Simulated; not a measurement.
Run report: Si₆BO₁₆ (charge +1), nudged elastic band (part 2 of 3)

The same run, continued: Si₆BO₁₆ (defect cell, 23 atoms in the cell, total charge +1); DFT PBEsol, scalar-relativistic, plane waves, PAW, PAW set soft_1, no spin polarisation; cutoff 420 eV, 2×2×2 k-mesh, Gaussian smearing of 0.05 eV. The structure derives from an entry of the Crystallography Open Database. The run did not end well. It belongs to a series of runs on one base structure; here: band between the two ends. The run did not end well; see the last part.

Geometry of the input (Å; fractional positions):
```
-4.0440  -4.0440  0.0000
4.0440  -4.0440  0.0000
0.0000  0.0000  5.2380
B  0.4163  0.4135  0.0084
Si -0.0001  0.5033  0.2676
O  0.1899  0.5130  0.0083
O  0.0147  0.2002  0.2609
O  0.8065  0.4859  0.0053
O  -0.0144  0.8046  0.2605
Si 0.0032  0.5010  0.7478
O  0.2037  0.5184  0.5059
O  0.0142  0.1972  0.7619
O  0.8052  0.4990  0.5085
O  -0.0111  0.8058  0.7623
Si 0.0040  0.0017  0.0129
Si 0.4992  0.0519  0.2678
O  0.6987  0.0206  0.0217
O  0.5718  0.6336  -0.0110
O  0.3090  -0.0283  0.0258
O  0.4748  0.3352  0.2526
Si 0.0008  0.0017  0.5110
Si 0.5026  0.0146  0.7635
O  0.6959  0.0175  0.5060
O  0.5327  0.7077  0.7566
O  0.3093  -0.0222  0.5078
O  0.4684  0.3008  0.7798
```

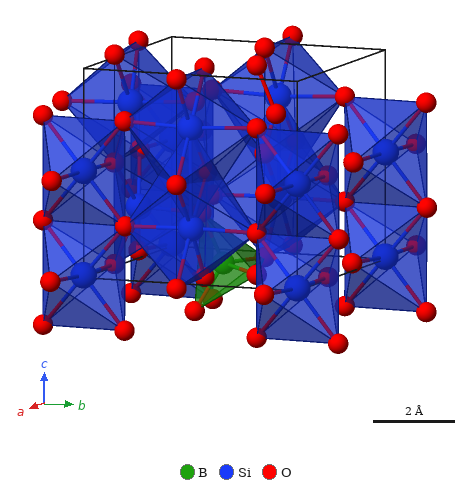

The starting structure (polyhedral view of the cell of the calculation, seen slightly off an axis; polyhedra are completed across the faces of the cell).

### What the program printed, continued
```
NEB image 4
preconditioner: auto → Kerker (q_TF=auto, 2.578 Å⁻¹)  [metal: Δε(μ)=0.026 eV  Ē_g=17.948 eV  σ=0.050 eV  W_gap=0.28  n_scr=48 (ndim 8)  ℏωp=31.3 eV  f_vac=0.000  D(μ)=15.14/eV (n_scr^D=186)]
NEB image 5
preconditioner: auto → Kerker (q_TF=auto, 2.578 Å⁻¹)  [metal: Δε(μ)=0.041 eV  Ē_g=17.928 eV  σ=0.050 eV  W_gap=0.43  n_scr=48 (ndim 8)  ℏωp=31.3 eV  f_vac=0.000  D(μ)=12.82/eV (n_scr^D=154)]
NEB image 6
preconditioner: auto → Kerker (q_TF=auto, 2.578 Å⁻¹)  [metal: Δε(μ)=0.043 eV  Ē_g=18.038 eV  σ=0.050 eV  W_gap=0.41  n_scr=48 (ndim 8)  ℏωp=31.3 eV  f_vac=0.000  D(μ)=12.85/eV (n_scr^D=154)]
  greatest PAW one-centre occupation: 0.885 electrons in one spin orbital (limit 2), on the O atom at site 20 (counted from 0), in its partial waves of l = 0
NEB image 7
preconditioner: auto → Kerker (q_TF=auto, 2.578 Å⁻¹)  [metal: Δε(μ)=0.021 eV  Ē_g=18.084 eV  σ=0.050 eV  W_gap=0.22  n_scr=48 (ndim 8)  ℏωp=31.3 eV  f_vac=0.000  D(μ)=21.54/eV (n_scr^D=314)]
  greatest PAW one-centre occupation: 0.880 electrons in one spin orbital (limit 2), on the O atom at site 20 (counted from 0), in its partial waves of l = 0
NEB iter   2: max|band force component| = 3.246e0 eV/Å  barrier→ = 6.4950 eV  barrier← = 2.8903 eV  Δτ_max = 0.2000 Å  (72 SCF iters)
[... from here on the SCF iterations and repeated set-up lines of each step are left out, up to the last step ...]
NEB image 1
NEB image 2
NEB image 3
NEB image 4
NEB image 5
NEB image 6
NEB image 7
NEB iter   3: max|band force component| = 6.089e0 eV/Å  barrier→ = 5.3865 eV  barrier← = 1.7818 eV  Δτ_max = 0.1033 Å  (79 SCF iters)
NEB image 1
NEB image 2
NEB image 3
NEB image 4
NEB image 5
NEB image 6
NEB image 7
NEB iter   4: max|band force component| = 2.733e0 eV/Å  barrier→ = 4.7812 eV  barrier← = 1.1764 eV  Δτ_max = 0.1037 Å  (77 SCF iters)
NEB image 1
NEB image 2
NEB image 3
NEB image 4
NEB image 5
NEB image 6
NEB image 7
NEB iter   5: max|band force component| = 1.985e0 eV/Å  barrier→ = 4.3517 eV  barrier← = 0.7470 eV  Δτ_max = 0.0993 Å  (72 SCF iters)
NEB image 1
NEB image 2
NEB image 3
NEB image 4
NEB image 5
NEB image 6
NEB image 7
NEB iter   6: max|band force component| = 1.362e0 eV/Å  barrier→ = 4.0216 eV  barrier← = 0.4169 eV  Δτ_max = 0.1000 Å  (70 SCF iters)
NEB image 1
NEB image 2
NEB image 3
NEB image 4
NEB image 5
NEB image 6
NEB image 7
NEB iter   7: max|band force component| = 1.530e0 eV/Å  barrier→ = 3.9296 eV  barrier← = 0.3248 eV  Δτ_max = 0.0499 Å  (74 SCF iters)
NEB image 1
NEB image 2
NEB image 3
NEB image 4
NEB image 5
NEB image 6
NEB image 7
NEB iter   8: max|band force component| = 1.384e0 eV/Å  barrier→ = 3.8310 eV  barrier← = 0.2263 eV  Δτ_max = 0.0504 Å  (72 SCF iters)
NEB image 1
NEB image 2
NEB image 3
NEB image 4
NEB image 5
NEB image 6
NEB image 7
NEB iter   9: max|band force component| = 1.457e0 eV/Å  barrier→ = 3.7456 eV  barrier← = 0.1409 eV  Δτ_max = 0.1004 Å  (69 SCF iters)
NEB image 1
NEB image 2
NEB image 3
NEB image 4
NEB image 5
NEB image 6
NEB image 7
NEB iter  10: max|band force component| = 1.538e0 eV/Å  barrier→ = 3.7541 eV  barrier← = 0.1493 eV  Δτ_max = 0.1019 Å  (72 SCF iters)
NEB image 1
NEB image 2
NEB image 3
NEB image 4
NEB image 5
NEB image 6
NEB image 7
NEB iter  11: max|band force component| = 1.468e0 eV/Å  barrier→ = 3.7532 eV  barrier← = 0.1484 eV  Δτ_max = 0.1046 Å  (72 SCF iters)
NEB image 1
NEB image 2
NEB image 3
NEB image 4
NEB image 5
NEB image 6
NEB image 7
NEB iter  12: max|band force component| = 1.599e0 eV/Å  barrier→ = 3.7564 eV  barrier← = 0.1516 eV  Δτ_max = 0.1019 Å  (72 SCF iters)
NEB image 1
NEB image 2
NEB image 3
NEB image 4
NEB image 5
NEB image 6
NEB image 7
NEB iter  13: max|band force component| = 1.871e0 eV/Å  barrier→ = 3.7899 eV  barrier← = 0.1852 eV  Δτ_max = 0.0501 Å  (73 SCF iters)
NEB image 1
NEB image 2
NEB image 3
NEB image 4
NEB image 5
NEB image 6
NEB image 7
NEB iter  14: max|band force component| = 1.516e0 eV/Å  barrier→ = 3.8041 eV  barrier← = 0.1994 eV  Δτ_max = 0.0507 Å  (65 SCF iters)
NEB image 1
NEB image 2
NEB image 3
NEB image 4
NEB image 5
NEB image 6
NEB image 7
NEB iter  15: max|band force component| = 1.654e0 eV/Å  barrier→ = 3.7914 eV  barrier← = 0.1866 eV  Δτ_max = 0.0504 Å  (67 SCF iters)
NEB image 1
NEB image 2
NEB image 3
NEB image 4
NEB image 5
NEB image 6
NEB image 7
NEB iter  16: max|band force component| = 1.627e0 eV/Å  barrier→ = 3.7671 eV  barrier← = 0.1624 eV  Δτ_max = 0.1012 Å  (68 SCF iters)
NEB image 1
NEB image 2
NEB image 3
NEB image 4
NEB image 5
NEB image 6
NEB image 7
NEB iter  17: max|band force component| = 1.669e0 eV/Å  barrier→ = 3.7490 eV  barrier← = 0.1443 eV  Δτ_max = 0.1010 Å  (69 SCF iters)
NEB image 1
NEB image 2
NEB image 3
NEB image 4
NEB image 5
NEB image 6
NEB image 7
NEB iter  18: max|band force component| = 1.992e0 eV/Å  barrier→ = 3.7472 eV  barrier← = 0.1425 eV  Δτ_max = 0.1011 Å  (79 SCF iters)
NEB image 1
NEB image 2
NEB image 3
NEB image 4
NEB image 5
NEB image 6
NEB image 7
NEB iter  19: max|band force component| = 1.954e0 eV/Å  barrier→ = 3.7450 eV  barrier← = 0.1403 eV  Δτ_max = 0.1014 Å  (80 SCF iters)
NEB image 1
preconditioner: auto → LDOS  [metal: Δε(μ)=0.043 eV  Ē_g=18.367 eV  σ=0.050 eV  W_gap=0.42  n_scr=48 (ndim 8)  ℏωp=31.3 eV  f_vac=0.012  D(μ)=9.77/eV (n_scr^D=84)  β→1.0]
NEB image 2
preconditioner: auto → Resta (q_TF=auto, 2.578 Å⁻¹)  ε∞=4.0  [insulator: Δε(μ)=0.137 eV  Ē_g=18.091 eV  σ=0.050 eV  W_gap=0.95  n_scr=48 (ndim 8)  ℏωp=31.3 eV  f_vac=0.005  D(μ)=1.23/eV (n_scr^D=4)  ε∞_Penn≈4.0]
  greatest PAW one-centre occupation: 0.878 electrons in one spin orbital (limit 2), on the O atom at site 22 (counted from 0), in its partial waves of l = 0
NEB image 3
preconditioner: auto → Resta (q_TF=auto, 2.578 Å⁻¹)  ε∞=4.0  [insulator: Δε(μ)=0.175 eV  Ē_g=18.150 eV  σ=0.050 eV  W_gap=0.99  n_scr=48 (ndim 8)  ℏωp=31.3 eV  f_vac=0.005  D(μ)=0.29/eV (n_scr^D=0)  ε∞_Penn≈4.0]
NEB image 4
preconditioner: auto → LDOS  [metal: Δε(μ)=0.025 eV  Ē_g=18.333 eV  σ=0.050 eV  W_gap=0.27  n_scr=48 (ndim 8)  ℏωp=31.3 eV  f_vac=0.012  D(μ)=13.51/eV (n_scr^D=162)  β→1.0]
NEB image 5
preconditioner: auto → Resta (q_TF=auto, 2.578 Å⁻¹)  ε∞=3.9  [insulator: Δε(μ)=0.113 eV  Ē_g=18.490 eV  σ=0.050 eV  W_gap=0.54  n_scr=48 (ndim 8)  ℏωp=31.3 eV  f_vac=0.006  D(μ)=9.16/eV (n_scr^D=84)  ε∞_Penn≈3.9]
NEB image 6
preconditioner: auto → Kerker (q_TF=auto, 2.578 Å⁻¹)  [metal: Δε(μ)=0.010 eV  Ē_g=18.137 eV  σ=0.050 eV  W_gap=0.11  n_scr=48 (ndim 8)  ℏωp=31.3 eV  f_vac=0.000  D(μ)=15.11/eV (n_scr^D=186)]
NEB image 7
preconditioner: auto → Kerker (q_TF=auto, 2.578 Å⁻¹)  [metal: Δε(μ)=0.020 eV  Ē_g=18.234 eV  σ=0.050 eV  W_gap=0.22  n_scr=48 (ndim 8)  ℏωp=31.3 eV  f_vac=0.000  D(μ)=13.03/eV (n_scr^D=154)]
NEB iter  20: max|band force component| = 1.152e0 eV/Å  barrier→ = 3.7399 eV  barrier← = 0.1352 eV  Δτ_max = 0.1029 Å  (78 SCF iters)
```

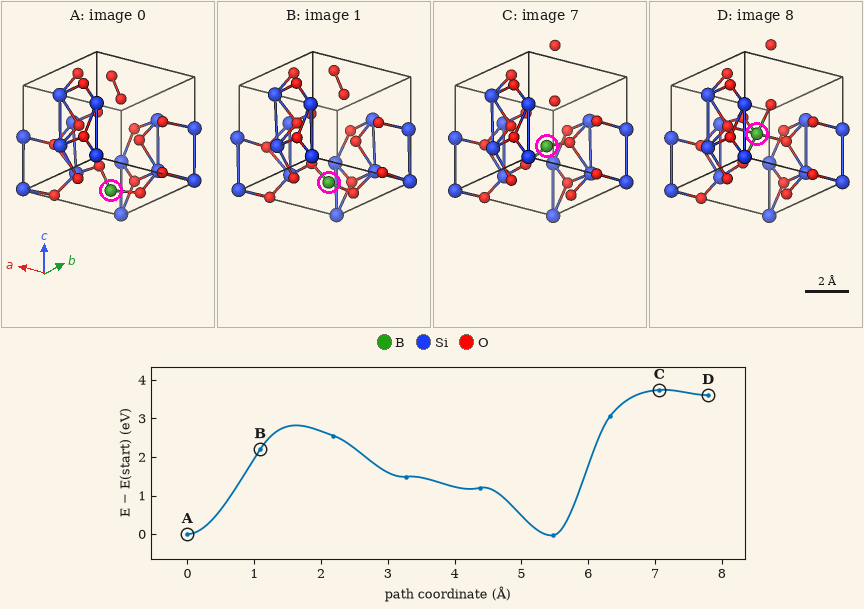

Images of the last band (counted from 0; ball-and-stick, simulation cell, seen at an oblique angle), with the moving atom and its periodic copies ringed, above the energy along the path; the line is a cubic interpolation that uses the forces. The highest image is number 7, 3.740 eV above the start and 0.135 eV above the end; the end lies 3.605 eV above the start. The path is 7.80 Å long, and B1 moves most (2.67 Å). The band had not converged after 20 iterations.

```
[...]
Step failed. What follows is not a result of the run: it is the report of the last solve that finished, which converged after 9 SCF iterations.
Free energy (F): -12868.197708 eV
Harris-Foulkes:  -12868.197708 eV  (|F-HF|=1.27e-8)
Internal energy: -12868.179926 eV  (E = F + TS)
E sigma→0 (E₀):  -12868.188817 eV
Entropy (-TS):   -0.017781 eV (-0.773 meV/atom)
Fermi energy:    9.137425 eV
--- Per-component energies (eV) ---
  E_band       = 140.759678
  E_kinetic    = 3072.469311
  E_local      = -4718.045201  (includes V_loc(G=0)·N_el)
  E_nonlocal   = 981.498128
  E_hartree    = 1655.583929
  E_xc         = -1508.249330
  E_vxc        = -1790.298436  (∫ρ·V_xc dr)
  E_paw        = -5581.652521  (= ΣΔE_a)
  E_vpaw       = -716.044917  (= ΣTr[D̂ρ^β])
  E_aug_tail   = 0.012661  (compensation charges beyond the density's cutoff)
  E_ewald      = -6770.565584
  E_core_change = 0.768682  (= ΣΔE_core)
  E_smearing   = -0.017781  (= −TS)
  E_closure    = 0.000000  (closes the sum)
  E_deformation_potential = 18.812364  (in the stress; not in F)
  Σ components = -12868.197708   (vs F -12868.197708, Δ=0.00e0)
--- Forces (eV/Å), atoms counted from 1 ---
  atom   1  B      0.09198648     0.00832733    -0.04169163
  atom   2  Si     0.03053002     0.07474071     0.00408689
  atom   3  O      0.01501959     0.01924190    -0.00491271
  atom   4  O      0.01524912    -0.03386196     0.02648180
  atom   5  O      0.01099124     0.01467194    -0.02090683
  atom   6  O      0.02118593    -0.02079286     0.00381460
  atom   7  Si    -0.00699709    -0.02929200    -0.07732947
  atom   8  O      0.05965987     0.11186461     0.06249073
  atom   9  O      0.00949532    -0.02828216     0.00789341
  atom  10  O     -0.01365744    -0.04396000    -0.00424411
  atom  11  O      0.01429854    -0.00201429     0.03623619
  atom  12  Si    -0.00992465     0.08804371     0.00730247
  atom  13  Si    -0.08333424     0.02040843     0.14222281
  atom  14  O      0.00191600    -0.04300297     0.03089966
  atom  15  O      0.08358212    -0.17080233    -0.16529546
  atom  16  O     -0.04017563    -0.01838434     0.00147110
  atom  17  O     -0.14687752     0.09240880    -0.12411391
  atom  18  Si     0.02970276     0.04058031    -0.02395753
  atom  19  Si     0.08314594    -0.11293766     0.02906528
  atom  20  O     -0.02952675     0.02589410     0.00149044
  atom  21  O     -0.04208752     0.00602170     0.08886142
  atom  22  O     -0.07334922    -0.00394439     0.00128472
  atom  23  O     -0.02086157     0.00502089     0.01886784
  max |Σ_I F_I| component: 5.05e-5 eV/Å
--- Band table (eV; the first three rows and the last of 8) ---
  k-point 0: bands = ["-13.3196", "-11.4236", "-10.8575", "-10.6265", "-10.4785", "-10.1106", "-9.9610", "-9.6598", "-9.0877", "-9.0331", "-8.9923", "-8.8682", "-8.7762", "-7.7336", "-7.6852", "-7.3866", "-1.4372", "-1.1547", "-0.9967", "0.3614", "1.0044", "1.2755", "1.4908", "2.1492", "2.4332", "2.8203", "2.9688", "3.1482", "3.4512", "3.4632", "3.6867", "4.0029", "4.2059", "4.4084", "4.5738", "4.6357", "4.7801", "5.3864", "5.6441", "5.8363", "6.0340", "6.1432", "6.3524", "6.4452", "6.4622", "6.7235", "6.9244", "7.1084", "7.1631", "7.2019", "7.3109", "7.4051", "7.6371", "7.8162", "7.9012", "8.3848", "8.4682", "8.5558", "8.7209", "9.1297", "9.1675", "9.3235", "9.5575", "9.9827", "16.1597", "17.1108", "17.3301", "18.1982", "18.5094", "19.0797", "19.1568", "19.3364", "20.1671", "20.7200", "21.5155", "21.6916", "22.0717", "22.3565", "22.4906", "22.7005", "23.2729", "23.5434", "23.6346", "23.7914"]
  k-point 1: bands = ["-12.6085", "-12.3646", "-10.9251", "-10.7308", "-10.4959", "-9.7373", "-9.6485", "-9.5511", "-9.5378", "-9.4505", "-8.8784", "-8.8265", "-8.5832", "-7.9262", "-7.6820", "-7.5147", "-1.2279", "-0.7908", "0.2267", "0.5517", "1.1020", "2.0481", "2.5140", "2.5391", "2.8322", "2.8971", "3.0047", "3.0386", "3.2506", "3.4091", "3.8266", "3.8426", "3.8772", "3.9449", "4.1273", "4.2903", "4.3420", "4.6676", "4.8561", "5.2088", "5.2855", "5.4022", "5.4471", "5.8561", "5.8955", "6.6599", "7.1696", "7.2449", "7.3373", "7.4975", "7.7459", "7.8084", "7.8756", "7.9207", "8.2345", "8.2650", "8.3586", "8.6081", "8.8566", "9.0163", "9.0855", "9.1529", "9.2433", "9.3569", "16.5809", "18.5680", "18.7781", "19.0843", "19.6111", "20.0606", "20.4156", "21.1873", "21.2739", "21.5538", "21.6291", "21.9642", "22.0172", "22.2652", "22.3968", "22.5645", "23.1643", "23.2507", "23.3579", "23.7722"]
  k-point 2: bands = ["-13.0006", "-12.0409", "-10.8626", "-10.5932", "-10.4328", "-10.1946", "-10.0761", "-9.5258", "-9.1610", "-9.0720", "-8.9468", "-8.5594", "-8.5405", "-7.9473", "-7.6883", "-7.3716", "-1.2988", "-0.7918", "0.1128", "0.1683", "0.7459", "1.2988", "1.5567", "1.6876", "1.9671", "2.1756", "2.3406", "2.7852", "3.0037", "3.0771", "3.8250", "4.2305", "4.2959", "4.4157", "4.5557", "4.6799", "5.2811", "5.3248", "6.0266", "6.0382", "6.0438", "6.1685", "6.5258", "6.7766", "6.8123", "6.8696", "6.9881", "7.1456", "7.3877", "7.4084", "7.5054", "7.7573", "7.7905", "7.9133", "8.0161", "8.1465", "8.1964", "8.4775", "8.5562", "8.5993", "8.8261", "9.2065", "9.4405", "9.5633", "16.3436", "17.3574", "18.2802", "18.6265", "18.6856", "19.0837", "19.4368", "19.7499", "20.0181", "20.4677", "21.2254", "21.6378", "21.7622", "21.7977", "22.6679", "22.8532", "23.0244", "23.0624", "23.1136", "23.1809"]
  k-point 7: bands = ["-11.7120", "-11.6242", "-11.6045", "-11.3474", "-11.3311", "-10.9495", "-10.2873", "-9.0691", "-8.9906", "-8.9394", "-8.6432", "-8.5307", "-8.4534", "-7.9628", "-7.4594", "-7.2517", "0.2334", "0.4264", "0.4800", "0.4998", "0.6049", "1.1753", "1.4497", "1.4994", "1.5399", "1.9814", "2.2208", "2.2404", "3.3518", "3.4982", "3.9552", "3.9678", "4.0798", "4.1002", "4.3151", "4.4167", "4.6005", "4.7345", "5.5279", "5.8271", "5.8982", "5.9915", "6.0060", "6.0418", "6.6348", "6.8453", "6.9089", "6.9790", "7.0310", "7.2844", "7.4891", "7.8410", "8.0075", "8.2605", "8.3444", "8.4373", "8.4796", "8.5361", "8.6170", "8.6803", "8.8890", "8.9161", "8.9637", "9.3265", "16.9973", "19.7910", "19.9869", "20.0385", "20.1971", "20.4818", "20.6098", "21.1118", "21.1735", "21.3137", "21.4629", "21.6880", "22.0677", "22.1054", "22.2570", "22.3376", "22.3483", "22.5477", "22.7028", "22.8738"]
End of that report.
this run last wrote the band of iteration 20 to [file]
Error: NEB band did not converge after 20 iterations: max|band force component| = 1.15e0 eV/Å (threshold 3.0e-2); raise `neb.max_iterations` in a new run, which can start from the last band evaluated (`neb.initial_path`, with `crystal.atoms` and `neb.final_atoms` set to its first and last images), add images, or start from endpoints closer to local minima. Where this run's directory can be resumed (`checkpoint.write`), a resume goes on for up to `neb.max_iterations` more; to start a new run from the last band, take its images' positions from the `neb_iteration` event of iteration 20 (`data.images[].positions_ang`), in the event stream of the run that computed that iteration (not this run's, if it was resumed behind it). With `checkpoint.write`, `steps/00-neb/state/checkpoint.json` in the run directory holds the last saved band, under `neb.evaluated.images[].positions_ang` (a band under a hybrid functional on support functions is neither saved nor resumed: `neb.initial_path` says where its path is): check the last entry of `neb.iterations` there, which is earlier than 20 if that iteration was not saved or its write failed. If the band's step has no `state` directory and holds `state.next`, a write was cut short, and the file is under `state.next` instead (behind a loss of power it can be under `state.prev`)
this run wrote the band of iteration 20 to [file] as well, whether or not its events were kept: a new run's `neb.initial_path` can list its `images[].positions_ang`
a run's events are kept only if it was started with --events-out <file>, and are in that file
```

A run of the PBEsol path search behind this (23 atoms in its input) lasted 18 min of wall time on one thread of Arm Neoverse V2, with a peak memory of 0.75 GiB. The command was `dft run input.yaml --threads 1 --pin off --max-ram 3072MiB --backend cpu --events-out ev --progress --plain --runs-dir out`. The host was shared, so the time is rough. The program was a development build.
